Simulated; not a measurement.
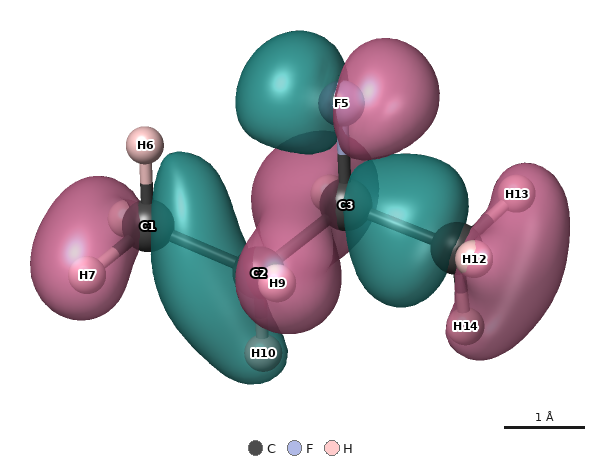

Figure. C$_{4}$H$_{9}$F (SMILES CC[C@H](C)F). The HOMO−1 at ±0.08 Å⁻³ᐟ² (teal and pink are the two phases), seen at an oblique angle.

Geometry: PBE-D3(BJ)/def2-SVP.

Computed with an electronic-structure code, isolated molecule in a Gaussian basis; Kohn-Sham density functional theory, functional PBE0.

```xyz
14

C     0.7303    1.4489    0.3545
C     1.1654    0.0076    0.0938
C     1.2908   -0.8229    1.3677
C     1.6846   -2.2706    1.1281
F     0.0549   -0.8050    2.0358
H    -0.2354    1.4664    0.8965
H     0.6071    2.0146   -0.5901
H     1.4738    1.9890    0.9773
H     0.4369   -0.4998   -0.5763
H     2.1443   -0.0183   -0.4324
H     2.0262   -0.3369    2.0531
H     0.9540   -2.7638    0.4553
H     1.7102   -2.8292    2.0840
H     2.6875   -2.3331    0.6604
```

**What is the character of this orbital?**

By Hirshfeld shares it lies mainly on F5 (25 %), C3 (20 %), C4 (15 %), C2 (10 %) and C1 (10 %). Its energy is −9.32 eV.

Time and hardware: the run behind this (14 atoms in its input) took 2.2 s of wall time on 2 threads of AMD EPYC 9R45 (Zen 5). Command: `dft run input.yaml --threads 2 --pin off --max-ram 4350MiB --events-out events.jsonl --progress --plain --runs-dir runs`. The host was shared with other jobs. The program was a development build.
